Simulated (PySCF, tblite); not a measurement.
# C6H14P2: infrared bands, NMR shifts, electronic excitations and core binding energies in gas and solvents, part 2 of 4

tblite 0.8.0 and PySCF 2.14.0. Atoms count from 0. Earlier steps stand in the parts before.

### 5 Nuclear shieldings: PBE0/pcSseg-1

Job settings and geometry (Å):

```
{"job": {"kind": "nmr", "xc": "PBE0", "basis": "pcSseg-1"}, "charge": 0, "multiplicity": 1}
C      3.330756     0.890276    -0.390927
P      2.057405     0.145405    -1.518325
C      1.383465    -1.200851    -0.463169
C      0.554128    -1.014052     0.576206
P     -0.021601     0.652542     1.079942
C     -1.813917     0.599409     0.515414
C     -2.607573    -0.604539     1.002808
C     -1.864462     0.742968    -1.001846
H      3.964579     1.568520    -0.981994
H      3.960166     0.138975     0.105862
H      2.803919     1.485055     0.369108
H      2.942854    -0.693358    -2.261505
H      1.646000    -2.229338    -0.742805
H      0.199505    -1.894490     1.126035
H     -0.260949     0.341936     2.454055
H     -2.237679     1.514460     0.968405
H     -3.661406    -0.527781     0.686442
H     -2.208224    -1.540314     0.580904
H     -2.591819    -0.691746     2.099985
H     -1.327756     1.638928    -1.347382
H     -2.908248     0.810930    -1.349006
H     -1.404229    -0.128552    -1.494762
```

Level: GIAO PBE0/pcSseg-1 NMR shielding, non-relativistic, gas phase.

The program printed:

```text
coarse grid: 18448 points
cycle   1  E = -919.0230240604  dE =  4.744e-01  |g| = 4.398e-01  |ddm| = 4.108e+00
cycle   2  E = -919.0066901679  dE =  1.633e-02  |g| = 5.062e-01  |ddm| = 8.671e-01
cycle   3  E = -919.0746898014  dE = -6.800e-02  |g| = 5.132e-02  |ddm| = 5.215e-01
cycle   4  E = -919.0751804913  dE = -4.907e-04  |g| = 3.058e-02  |ddm| = 9.298e-02
cycle   5  E = -919.0753964963  dE = -2.160e-04  |g| = 9.802e-03  |ddm| = 3.184e-02
cycle   6  E = -919.0754200950  dE = -2.360e-05  |g| = 2.968e-03  |ddm| = 1.137e-02
cycle   7  E = -919.0754221743  dE = -2.079e-06  |g| = 5.658e-04  |ddm| = 2.886e-03
final grid: 166312 points
cycle   8  E = -919.1266860238  dE = -4.176e-05  |g| = 9.574e-03  |ddm| = 3.856e-02
cycle   9  E = -919.1266726661  dE =  1.336e-05  |g| = 1.197e-02  |ddm| = 1.819e-02
cycle  10  E = -919.1267097912  dE = -3.713e-05  |g| = 7.877e-04  |ddm| = 1.122e-02
cycle  11  E = -919.1267099263  dE = -1.352e-07  |g| = 3.608e-04  |ddm| = 1.149e-03
cycle  12  E = -919.1267099571  dE = -3.072e-08  |g| = 1.042e-04  |ddm| = 3.673e-04
cycle  13  E = -919.1267099597  dE = -2.651e-09  |g| = 3.578e-05  |ddm| = 1.340e-04
cycle  14  E = -919.1267099600  dE = -3.226e-10  |g| = 5.974e-06  |ddm| = 3.951e-05
converged SCF energy = -919.1267099600

GIAO shielding tensors (ppm)
atom      isotropic    diamagn.    paramagn.     s11        s22        s33       span
  0 C      176.436     251.438     -75.002    155.894    183.408    190.007     34.113
  1 P      413.458     966.333    -552.875    331.085    422.283    487.006    155.920
  2 C       23.785     261.011    -237.226   -101.832     15.969    157.219    259.051
  3 C       42.044     262.681    -220.637    -79.633     38.851    166.913    246.546
  4 P      387.004     968.620    -581.615    339.746    362.873    458.394    118.648
  5 C      155.052     251.785     -96.733    150.435    151.232    163.490     13.054
  6 C      159.688     247.390     -87.702    134.188    160.299    184.578     50.390
  7 C      163.321     248.321     -85.000    145.888    160.646    183.428     37.539
  8 H       30.572      27.346       3.226     25.906     27.077     38.733     12.827
  9 H       29.806      28.794       1.012     25.235     27.508     36.675     11.439
 10 H       29.129      30.750      -1.621     23.575     29.410     34.401     10.826
 11 H       27.514      29.631      -2.117     22.911     26.424     33.207     10.296
 12 H       23.582      32.017      -8.435     21.308     22.814     26.625      5.316
 13 H       24.139      33.430      -9.291     21.610     23.468     27.338      5.728
 14 H       27.634      31.976      -4.342     23.641     26.294     32.967      9.327
 15 H       29.673      32.134      -2.462     26.236     27.192     35.590      9.354
 16 H       30.074      28.550       1.524     25.292     27.600     37.330     12.039
 17 H       29.931      30.971      -1.040     25.666     30.050     34.078      8.412
 18 H       30.128      29.963       0.165     25.579     28.040     36.765     11.186
 19 H       29.818      30.244      -0.425     25.420     28.020     36.015     10.596
 20 H       30.265      29.521       0.744     25.589     27.829     37.377     11.789
 21 H       30.142      31.618      -1.475     26.249     30.231     33.947      7.698
```

It took 87 s on 1 thread of Arm Neoverse N1, shared host; peak memory 1.1 GiB.

The references, computed at this level on geometries of the same kind, shield at (ppm): ¹H TMS 31.27, ¹³C TMS 184.4, ³¹P H3PO4 310.1. Their shielding less the atom's gives the shift. The references are single molecules in the gas phase, so shifts against H2O, NH3, PH3, H3PO4 or CFCl3 are not on the usual liquid scales and can be off by tens of ppm. Atoms listed in one row are averaged.

| atoms | environment | σ (ppm) | δ (ppm) | δ scaled to CDCl3 |
| --- | --- | --- | --- | --- |
| C2 | alkene CH | 23.8 | 160.6 | 155.5 |
| C3 | alkene CH | 42.0 | 142.4 | 137.7 |
| C5 | sp3 CH bonded to P | 155.1 | 29.4 | 28.0 |
| C6, C7 | methyl carbon | 161.5 | 22.9 | 21.7 |
| C0 | methyl carbon bonded to P | 176.4 | 8.0 | 7.2 |
| H12 | hydrogen on an alkene CH | 23.58 | 7.68 | 7.50 |
| H13 | hydrogen on an alkene CH | 24.14 | 7.13 | 6.97 |
| H11 | hydrogen on a phosphorus bonded to 2 C | 27.51 | 3.75 | – |
| H14 | hydrogen on a phosphorus bonded to 2 C | 27.63 | 3.63 | – |
| H15 | hydrogen on an sp3 CH bonded to P | 29.67 | 1.59 | 1.73 |
| H8, H9, H10 | hydrogen on a methyl carbon bonded to P | 29.84 | 1.43 | 1.57 |
| H16, H17, H18, H19, H20, H21 | hydrogen on a methyl carbon | 30.06 | 1.21 | 1.36 |
| P4 | phosphorus bonded to 2 C, H | 387.0 | -76.9 | – |
| P1 | phosphorus bonded to 2 C, H | 413.5 | -103.3 | – |

The scaled column applies a straight-line fit of computed shieldings to shifts measured in CDCl3 (root-mean-square error 0.21 ppm for H, 2.0 ppm for C).

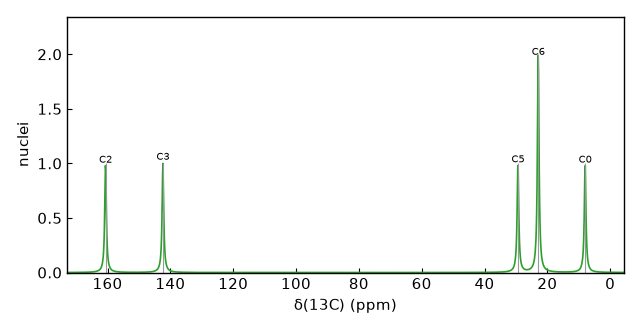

¹³C lines at the computed shifts, without couplings. Lines are broadened to a width of 0.61 ppm (Lorentzian).

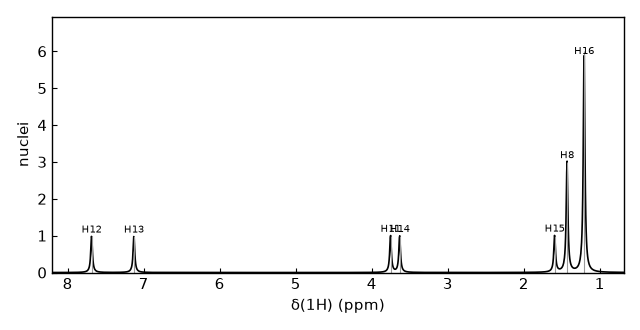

¹H lines at the computed shifts, without couplings. Lines are broadened to a width of 0.03 ppm (Lorentzian).

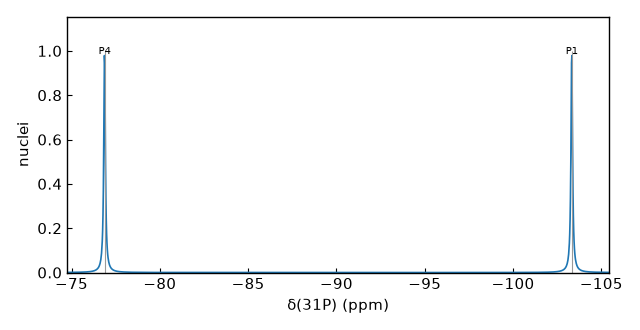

³¹P lines at the computed shifts, without couplings. Lines are broadened to a width of 0.11 ppm (Lorentzian).

The run also stored atomic charges by several schemes (e):

| atoms | Mulliken | IAO | Hirshfeld | ESP fit |
| --- | --- | --- | --- | --- |
| C0 | -0.51 | -0.59 | -0.16 | -0.13 |
| P1 | 0.24 | 0.35 | 0.12 | -0.22 |
| C2 | -0.35 | -0.32 | -0.09 | -0.02 |
| C3 | -0.36 | -0.34 | -0.10 | -0.05 |
| P4 | 0.28 | 0.32 | 0.12 | -0.23 |
| C5 | -0.54 | -0.25 | -0.06 | 0.33 |
| C6, C7 | -0.23 | -0.41 | -0.12 | -0.54 |

Hirshfeld charges:

C0 -0.16; P1 0.12; C2 -0.09; C3 -0.10; P4 0.12; C5 -0.06; C6 -0.12; C7 -0.12; H8 0.04; H9 0.04; H10 0.03; H11 -0.02; H12 0.04; H13 0.04; H14 -0.02; H15 0.04; H16 0.04; H17 0.04; H18 0.04; H19 0.03; H20 0.04; H21 0.03

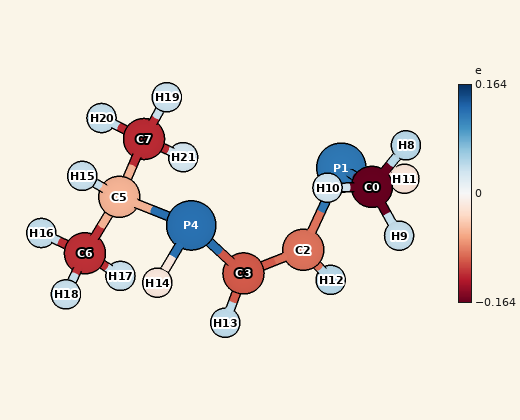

Hirshfeld charges, as colours on the atoms.

Mayer bond orders: C0–P1 1.00, P1–C2 0.97, C2–C3 1.91, C3–P4 0.96, P4–C5 0.96, C5–C6 1.01, C5–C7 1.02.

### 6 TDDFT and polarisability: CAM-B3LYP/def2-SVPD

Settings changed since step 5:

```diff
@@ -1,2 +1,2 @@
-{"job": {"kind": "nmr", "xc": "PBE0", "basis": "pcSseg-1"}, "charge": 0, "multiplicity": 1}
+{"job": {"kind": "uv", "xc": "CAM-B3LYP", "basis": "def2-SVPD", "ip": true}, "charge": 0, "multiplicity": 1}
 C      3.330756     0.890276    -0.390927
```

With the program's defaults for keys left out, this is: TDDFT CAM-B3LYP/def2-SVPD, vertical, gas phase, core orbitals frozen in the response.

The program printed:

```text
coarse grid: 18448 points
cycle   1  E = -919.0701815494  dE =  5.850e-01  |g| = 3.217e-01  |ddm| = 6.552e+00
cycle   2  E = -919.0871173571  dE = -1.694e-02  |g| = 2.483e-01  |ddm| = 1.016e+00
cycle   3  E = -919.1033544389  dE = -1.624e-02  |g| = 4.363e-02  |ddm| = 4.541e-01
cycle   4  E = -919.1038837404  dE = -5.293e-04  |g| = 1.864e-02  |ddm| = 1.109e-01
cycle   5  E = -919.1039731037  dE = -8.936e-05  |g| = 5.737e-03  |ddm| = 4.050e-02
cycle   6  E = -919.1039820392  dE = -8.936e-06  |g| = 1.539e-03  |ddm| = 1.130e-02
final grid: 166312 points
cycle   7  E = -919.2315515477  dE = -4.124e-05  |g| = 4.009e-03  |ddm| = 1.096e-01
cycle   8  E = -919.2315516879  dE = -1.402e-07  |g| = 4.090e-03  |ddm| = 1.592e-02
cycle   9  E = -919.2315560241  dE = -4.336e-06  |g| = 4.027e-04  |ddm| = 5.786e-03
cycle  10  E = -919.2315560541  dE = -3.004e-08  |g| = 2.602e-04  |ddm| = 1.009e-03
cycle  11  E = -919.2315560722  dE = -1.809e-08  |g| = 4.378e-05  |ddm| = 5.513e-04
cycle  12  E = -919.2315560729  dE = -6.646e-10  |g| = 1.301e-05  |ddm| = 1.401e-04
converged SCF energy = -919.2315560729

Static polarisability (au): isotropic 127.351, principal 110.177 115.293 156.581

Singlet excitations
state   eV       nm        f      main configurations
  1   4.5623    271.8   0.04283   H->L 0.95
  2   5.5182    224.7   0.02921   H-1->L 0.91
  3   5.8376    212.4   0.12822   H->L+1 0.79
  4   6.3854    194.2   0.11358   H-2->L 0.56, H->L+3 0.23
  5   6.4715    191.6   0.10657   H->L+2 0.32, H->L+3 0.25, H-2->L 0.22
  6   6.5882    188.2   0.02006   H->L+4 0.36, H-1->L+1 0.34, H->L+6 0.10
  7   6.6533    186.3   0.00744   H->L+2 0.27, H->L+3 0.14, H-1->L+1 0.13
  8   6.9002    179.7   0.06677   H->L+5 0.59
  9   7.0507    175.8   0.05321   H-1->L+3 0.14, H->L+4 0.12, H->L+8 0.12
 10   7.1748    172.8   0.15608   H->L+7 0.19, H->L+4 0.13, H-2->L+1 0.13

Triplet excitations (Tamm-Dancoff, eV): 3.5840 4.7480 5.0145 5.0636
Vertical ionisation energy (delta-SCF) = 8.1218 eV
```

Wall time 9.9 min (1 thread of Arm Neoverse N1, shared host); peak memory 1.5 GiB.

Frontier orbitals and where they lie:

| orbital | eV | atoms |
| --- | --- | --- |
| HOMO−3 | -10.31 | C3 18 %, C5 13 %, C2 12 % |
| HOMO−2 | -9.34 | C2 24 %, C3 19 %, C5 11 % |
| HOMO−1 | -8.48 | P4 36 %, P1 19 %, C3 10 % |
| HOMO | -7.50 | P1 33 %, P4 23 %, C3 11 % |
| LUMO | 0.26 | C2 27 %, C3 23 %, P1 11 % |
| LUMO+1 | 1.18 | C2 12 %, C3 12 %, P1 10 % |
| LUMO+2 | 1.66 | C0 14 %, C7 8 %, C6 8 % |

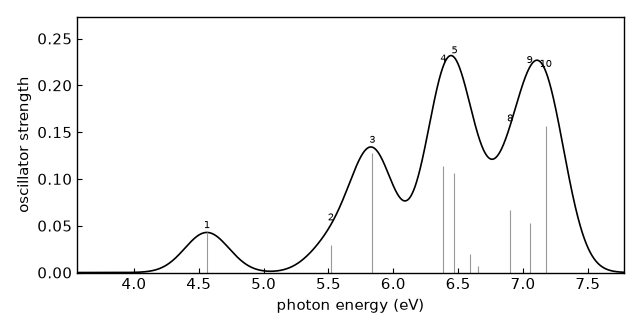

Absorption spectrum from the 10 singlet states computed; above the last one it falls off for lack of states. Lines are broadened to a width of 0.40 eV (Gaussian).

Further results of this job:

| property | computed |
| --- | --- |
| dipole moment (D) | 1.19 |
| polarisability (Å³) | 18.87 |
| HOMO–LUMO gap (eV) | 7.76 |
| −ε(HOMO) (eV) | 7.50 |

### 7 Nuclear shieldings: KT2/pcSseg-1

Settings changed since step 6:

```diff
@@ -1,2 +1,2 @@
-{"job": {"kind": "uv", "xc": "CAM-B3LYP", "basis": "def2-SVPD", "ip": true}, "charge": 0, "multiplicity": 1}
+{"job": {"kind": "nmr", "xc": "KT2", "basis": "pcSseg-1", "pop": false}, "charge": 0, "multiplicity": 1}
 C      3.330756     0.890276    -0.390927
```

Level: GIAO KT2/pcSseg-1 NMR shielding, non-relativistic, gas phase.

The program printed:

```text
coarse grid: 18448 points
cycle   1  E = -929.3603728303  dE =  3.640e-01  |g| = 5.976e-01  |ddm| = 4.161e+00
cycle   2  E = -929.2169142906  dE =  1.435e-01  |g| = 9.272e-01  |ddm| = 1.553e+00
cycle   3  E = -929.4596262286  dE = -2.427e-01  |g| = 1.153e-01  |ddm| = 1.089e+00
cycle   4  E = -929.4627527387  dE = -3.127e-03  |g| = 5.337e-02  |ddm| = 2.271e-01
cycle   5  E = -929.4634466441  dE = -6.939e-04  |g| = 2.008e-02  |ddm| = 6.476e-02
cycle   6  E = -929.4635529801  dE = -1.063e-04  |g| = 6.775e-03  |ddm| = 2.733e-02
cycle   7  E = -929.4635649960  dE = -1.202e-05  |g| = 1.427e-03  |ddm| = 8.131e-03
cycle   8  E = -929.4635655886  dE = -5.926e-07  |g| = 4.048e-04  |ddm| = 2.300e-03
final grid: 166312 points
cycle   9  E = -929.5169961673  dE = -2.019e-04  |g| = 2.475e-02  |ddm| = 5.475e-02
cycle  10  E = -929.5167570391  dE =  2.391e-04  |g| = 3.685e-02  |ddm| = 6.135e-02
cycle  11  E = -929.5171146065  dE = -3.576e-04  |g| = 5.090e-03  |ddm| = 4.637e-02
cycle  12  E = -929.5171199161  dE = -5.310e-06  |g| = 2.754e-03  |ddm| = 8.964e-03
cycle  13  E = -929.5171220592  dE = -2.143e-06  |g| = 4.870e-04  |ddm| = 2.867e-03
cycle  14  E = -929.5171221251  dE = -6.593e-08  |g| = 1.172e-04  |ddm| = 6.956e-04
cycle  15  E = -929.5171221288  dE = -3.668e-09  |g| = 3.585e-05  |ddm| = 1.628e-04
cycle  16  E = -929.5171221291  dE = -3.115e-10  |g| = 1.289e-05  |ddm| = 4.925e-05
converged SCF energy = -929.5171221291

GIAO shielding tensors (ppm)
atom      isotropic    diamagn.    paramagn.     s11        s22        s33       span
  0 C      174.555     251.999     -77.444    153.222    182.113    188.329     35.107
  1 P      420.960     969.401    -548.440    339.525    429.409    493.947    154.423
  2 C       33.517     261.315    -227.798    -77.385     24.843    153.093    230.478
  3 C       51.841     263.217    -211.377    -53.505     46.589    162.438    215.944
  4 P      395.486     971.633    -576.147    346.032    373.059    467.367    121.335
  5 C      150.268     253.325    -103.057    144.525    146.829    159.451     14.926
  6 C      157.659     248.547     -90.888    130.613    158.621    183.743     53.130
  7 C      161.152     249.301     -88.149    142.694    158.294    182.469     39.775
  8 H       30.462      27.256       3.206     25.885     27.144     38.356     12.472
  9 H       29.619      28.935       0.684     25.158     27.405     36.294     11.136
 10 H       29.017      31.266      -2.249     23.630     29.409     34.011     10.382
 11 H       27.391      29.464      -2.073     22.974     26.456     32.742      9.769
 12 H       23.589      32.133      -8.545     21.216     23.368     26.183      4.967
 13 H       24.133      33.639      -9.506     21.442     24.038     26.918      5.476
 14 H       27.478      31.996      -4.517     23.604     26.302     32.529      8.926
 15 H       29.361      32.149      -2.789     26.218     27.092     34.773      8.555
 16 H       29.936      28.380       1.556     25.314     27.597     36.898     11.584
 17 H       29.724      31.587      -1.863     25.629     29.946     33.596      7.967
 18 H       30.021      30.074      -0.054     25.688     28.020     36.354     10.666
 19 H       29.674      30.696      -1.022     25.474     27.908     35.640     10.166
 20 H       30.142      29.360       0.782     25.718     27.786     36.923     11.204
 21 H       29.905      32.329      -2.424     26.187     30.152     33.375      7.188
```

Run time: 100 s. Hardware: 1 thread of Arm Neoverse N1, shared host; peak memory 0.95 GiB.

In short: δ C2 149.7, C3 131.4, C5 33.0, C6 23.8, H12 7.59, H13 7.05 ppm (means over like atoms).

[end of part 2 of 4]
